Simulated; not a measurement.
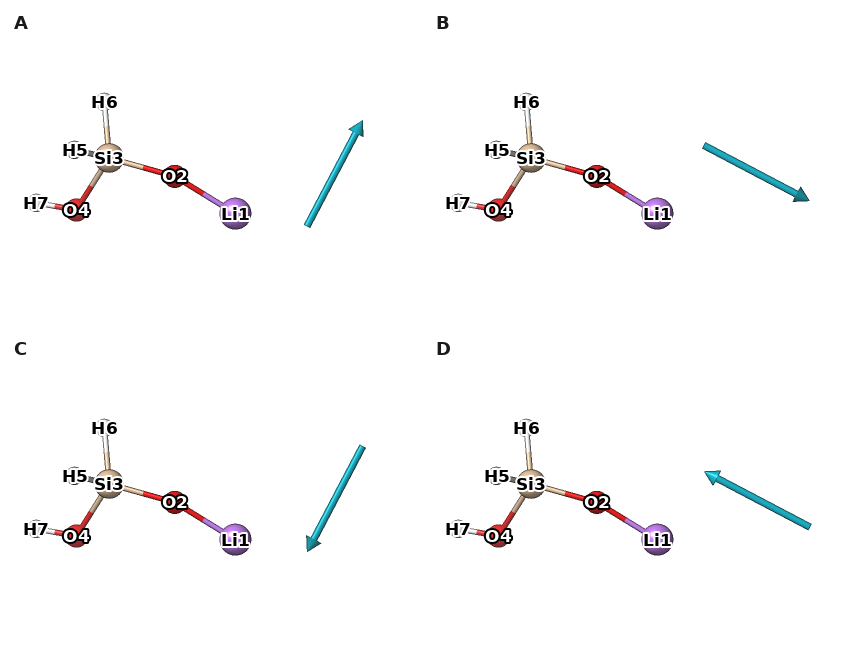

The same molecule four times, each with an arrow. The computed structure is the end point of a PBE0-D4/def2-TZVP optimisation. No frequency run is at hand to confirm it as a minimum. Properties computed with RKS PBE0-D4/def2-TZVP.

Which arrow points along the dipole moment, from the negative to the positive end?

Answer. B. The dipole moment is 5.89 D; it points from the side of H7 to the side of Li1 (the outermost atoms at the two ends).

Time and hardware: the PBE0-D4/def2-TZVP relaxation behind this (7 atoms in its input) needed 19 s of wall time on 2 threads of Arm Neoverse V2. The host was shared, and the program was a development build.
